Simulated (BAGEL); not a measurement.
# GePH4Cl (SMILES [PH2][GeH2][Cl]): levels of theory compared

We compute a comparison of 6 runs (HF/STO-3G, HF/3-21G, HF/6-31G*, B3LYP/6-31G*, PBE0/6-31G*, RI-MP2/6-31G*) of GePH4Cl. 

The results are computed with BAGEL 1.2.2.

28 further runs of the same task are left out: 28 set aside as unsound or not needed.

### Step 1. Starting point

GePH4Cl has 7 atoms, charge 0, and is taken as a singlet. SMILES: `[PH2][GeH2][Cl]`. One bond was lengthened or shortened from a relaxed shape.

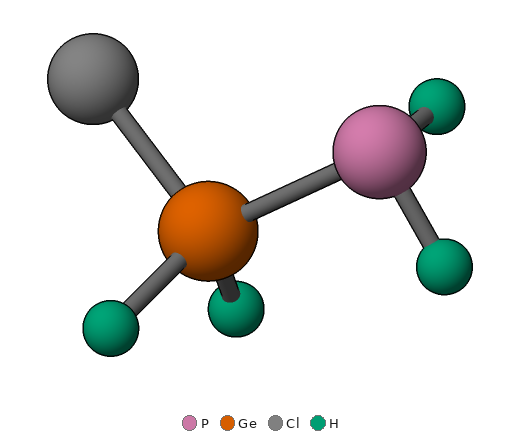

The structure, seen from a chosen angle (phosphorus pink, germanium orange, chlorine grey, hydrogen teal).

### Step 2. A single-point energy at HF/STO-3G (density fitting with qzvpp-jkfit) (run 1)

job.json reads:

```json
{ "bagel": [

{
  "title": "molecule",
  "basis": "sto-3g",
  "df_basis": "qzvpp-jkfit",
  "angstrom": "true",
  "geometry": [
    { "atom": "P", "xyz": [   -0.985959,    0.338176,   -1.316972 ] },
    { "atom": "Ge", "xyz": [    0.489831,    0.017166,    0.430528 ] },
    { "atom": "Cl", "xyz": [    1.746761,    1.700936,    0.597178 ] },
    { "atom": "H", "xyz": [   -1.801069,   -0.708574,   -0.903472 ] },
    { "atom": "H", "xyz": [   -1.719399,    1.275596,   -0.596722 ] },
    { "atom": "H", "xyz": [   -0.101469,   -0.195194,    1.821218 ] },
    { "atom": "H", "xyz": [    1.545220,   -1.354480,    0.171220 ] }
  ]
},
{ "title": "hf" },
{ "title": "print", "file": "orbitals.molden", "orbitals": "true" }

]}
```

On the command line:

```bash
$ BAGEL_NUM_THREADS=1 BAGEL job.json > job.out
```

What it wrote:

```text
* using 1 threads per process

  ===============================================================
  ===============================================================

  *** Geometry ***

  { "atom" : "P", "xyz" : [     -1.863192,      0.639060,     -2.488716 ] },
  { "atom" : "Ge", "xyz" : [      0.925646,      0.032439,      0.813580 ] },
  { "atom" : "Cl", "xyz" : [      3.300900,      3.214303,      1.128503 ] },
  { "atom" : "H", "xyz" : [     -3.403527,     -1.339011,     -1.707315 ] },
  { "atom" : "H", "xyz" : [     -3.249193,      2.410527,     -1.127641 ] },
  { "atom" : "H", "xyz" : [     -0.191749,     -0.368863,      3.441603 ] },
  { "atom" : "H", "xyz" : [      2.920043,     -2.559596,      0.323559 ] },

  Number of auxiliary basis functions:      594

  Since a DF basis is specified, we compute 2- and 3-index integrals:
    o Being stored without compression. Storage requirement is 0.008 GB

  Number of basis functions:       40
  Number of electrons      :       68

    * METHOD: MOLECULE                             0.33

  *** RHF ***

  === Nuclear Repulsion ===
   344.7373176985

      * DIIS with orbital gradients will be used.

  === RHF iteration (sto-3g) ===
      0      -2845.59470098          0.00555457           0.08
      1      -2845.62532659          0.00106898           0.06
      2      -2845.62665167          0.00032079           0.05
      3      -2845.62679346          0.00005344           0.06
      4      -2845.62679717          0.00001102           0.06
      5      -2845.62679733          0.00000199           0.05
      6      -2845.62679733          0.00000037           0.06
      7      -2845.62679733          0.00000005           0.05
      8      -2845.62679733          0.00000001           0.05
    * SCF iteration converged.

    * Permanent dipole moment:
           (    1.025548,     0.836732,     0.089023) a.u.

    * METHOD: HF                                   0.77

    * METHOD: PRINT                                0.00

  ===============================================================
```

It took 1.3 s on 1 thread of Intel Xeon Platinum 8375C at 2.90GHz (Ice Lake), shared host; peak memory 0.094 GiB.

### Step 3. A single-point energy at HF/3-21G (density fitting with qzvpp-jkfit) (run 2)

input.json reads:

```json
{ "bagel": [

{
  "title": "molecule",
  "basis": "3-21g",
  "df_basis": "qzvpp-jkfit",
  "angstrom": "true",
  "geometry": [
    { "atom": "P", "xyz": [   -0.985959,    0.338176,   -1.316972 ] },
    { "atom": "Ge", "xyz": [    0.489831,    0.017166,    0.430528 ] },
    { "atom": "Cl", "xyz": [    1.746761,    1.700936,    0.597178 ] },
    { "atom": "H", "xyz": [   -1.801069,   -0.708574,   -0.903472 ] },
    { "atom": "H", "xyz": [   -1.719399,    1.275596,   -0.596722 ] },
    { "atom": "H", "xyz": [   -0.101469,   -0.195194,    1.821218 ] },
    { "atom": "H", "xyz": [    1.545220,   -1.354480,    0.171220 ] }
  ]
},
{ "title": "hf", "charge": 0 },
{ "title": "print", "file": "orbitals.molden", "orbitals": "true" }

]}
```

On the command line:

```bash
$ BAGEL_NUM_THREADS=1 BAGEL input.json > input.out
```

What it wrote:

```text
* using 1 threads per process

  ===============================================================
  ===============================================================

  *** Geometry ***

  { "atom" : "P", "xyz" : [     -1.863192,      0.639060,     -2.488716 ] },
  { "atom" : "Ge", "xyz" : [      0.925646,      0.032439,      0.813580 ] },
  { "atom" : "Cl", "xyz" : [      3.300900,      3.214303,      1.128503 ] },
  { "atom" : "H", "xyz" : [     -3.403527,     -1.339011,     -1.707315 ] },
  { "atom" : "H", "xyz" : [     -3.249193,      2.410527,     -1.127641 ] },
  { "atom" : "H", "xyz" : [     -0.191749,     -0.368863,      3.441603 ] },
  { "atom" : "H", "xyz" : [      2.920043,     -2.559596,      0.323559 ] },

  Number of auxiliary basis functions:      594

  Since a DF basis is specified, we compute 2- and 3-index integrals:
    o Being stored without compression. Storage requirement is 0.015 GB

  Number of basis functions:       56
  Number of electrons      :       68

    * METHOD: MOLECULE                             0.35

  *** RHF ***

  === Nuclear Repulsion ===
   344.7373176985

      * DIIS with orbital gradients will be used.

  === RHF iteration (3-21g) ===
      0      -2863.90231288          0.00832613           0.08
      1      -2863.95273693          0.00266333           0.07
      2      -2863.95739616          0.00061068           0.08
[... 7 lines of this table left out ...]
     10      -2863.95780288          0.00000001           0.08
    * SCF iteration converged.

    * Permanent dipole moment:
           (    1.051769,     0.796814,    -0.279556) a.u.

    * METHOD: HF                                   1.06

    * METHOD: PRINT                                0.01

  ===============================================================
```

Run time: 1.6 s. Hardware: 1 thread of Intel Xeon Platinum 8375C at 2.90GHz (Ice Lake), shared host; peak memory 0.12 GiB.

Runs 3 to 5 aren't shown in full; the table further down has their settings and results.

### Step 4. A single-point energy at RI-MP2/6-31G(d) (density fitting with qzvpp-jkfit, spherical functions) (run 6)

mp2.json reads:

```json
{ "bagel": [

{
  "title": "molecule",
  "basis": "6-31gs.json",
  "df_basis": "qzvpp-jkfit",
  "angstrom": "true",
  "geometry": [
    { "atom": "P", "xyz": [   -0.985959,    0.338176,   -1.316972 ] },
    { "atom": "Ge", "xyz": [    0.489831,    0.017166,    0.430528 ] },
    { "atom": "Cl", "xyz": [    1.746761,    1.700936,    0.597178 ] },
    { "atom": "H", "xyz": [   -1.801069,   -0.708574,   -0.903472 ] },
    { "atom": "H", "xyz": [   -1.719399,    1.275596,   -0.596722 ] },
    { "atom": "H", "xyz": [   -0.101469,   -0.195194,    1.821218 ] },
    { "atom": "H", "xyz": [    1.545220,   -1.354480,    0.171220 ] }
  ]
},
{
  "title": "hf"
},
{
  "title": "mp2",
  "ncore": 19
}

]}
```

The basis set 6-31G* is read from a file made from the Basis Set Exchange's data (not shown).

On the command line:

```bash
$ BAGEL_NUM_THREADS=1 BAGEL mp2.json > mp2.out
```

What it wrote:

```text
* using 1 threads per process

  ===============================================================
  ===============================================================

  *** Geometry ***

[... 31 lines left out ...]
    * SCF iteration converged.
[... 1 line left out ...]
    * Permanent dipole moment:
[... 2 lines left out ...]
    * METHOD: HF                                   1.96

  *** RHF ***

  === Nuclear Repulsion ===
   344.7373176985

      * DIIS with orbital gradients will be used.

  === RHF iteration (6-31gs.json) ===
      0      -2877.62811987          0.00000000           0.10
    * SCF iteration converged.

    * Permanent dipole moment:
           (    0.860039,     0.511487,    -0.127836) a.u.

  === DF-MP2 calculation ===

    * freezing 19 orbitals
    * 3-index integral transformation done
    * assembly done

      MP2 correlation energy:   -0.4736215157      0.04

      MP2 total energy:       -2878.1017413902

    * METHOD: MP2                                  0.26

  ===============================================================
```

Wall time 3.3 s (1 thread of Intel Xeon Platinum 8375C at 2.90GHz (Ice Lake), shared host); peak memory 0.15 GiB.

### Step 5. Overview of the runs

| run | level | frozen core orbitals | energy (Eh) | dipole moment (D) | HOMO energy (eV) | LUMO energy (eV) | wall time |
| --- | --- | --- | --- | --- | --- | --- | --- |
| 1 | HF/STO-3G (density fitting with qzvpp-jkfit) | – | -2845.626797 | 3.37 | -8.19 | 8.69 | 1.3 s |
| 2 | HF/3-21G (density fitting with qzvpp-jkfit) | – | -2863.957803 | 3.43 | -10.67 | 2.85 | 1.6 s |
| 3 | HF/6-31G* (density fitting with qzvpp-jkfit, spherical functions) | – | -2877.628120 | 2.56 | -10.53 | 2.93 | 2.5 s |
| 4 | B3LYP/6-31G* (density fitting with qzvpp-jkfit, spherical functions) | – | -2880.737276 | 2.38 | -7.67 | -0.65 | 14 s |
| 5 | PBE0/6-31G* (density fitting with qzvpp-jkfit, spherical functions) | – | -2880.113985 | 2.44 | -7.93 | -0.40 | 13 s |
| 6 | RI-MP2/6-31G* (density fitting with qzvpp-jkfit, spherical functions) | 19 | -2878.101741 | – | – | – | 3.3 s |

### Step 6. Summary of results

| quantity | value |
| --- | --- |
| run 6: total energy | -2878.10174 Eh |
| run 6: correlation energy (19 core orbitals frozen) | -473.6 mEh |

What this shows: Over runs 1, 2, 3, 4, 5 the dipole moment (its size) runs from 2.38 D (B3LYP/6-31G*) to 3.43 D (HF/3-21G). The two ends differ in method and basis. Over runs 1, 2, 3, 4, 5 the HOMO–LUMO gap runs from 7.02 eV (B3LYP/6-31G*) to 16.88 eV (HF/STO-3G). Totals of different functionals can't be ranked against each other. In run 1 the basis is minimal, so the values are rough. All runs together took 35 s, the longest 14 s.
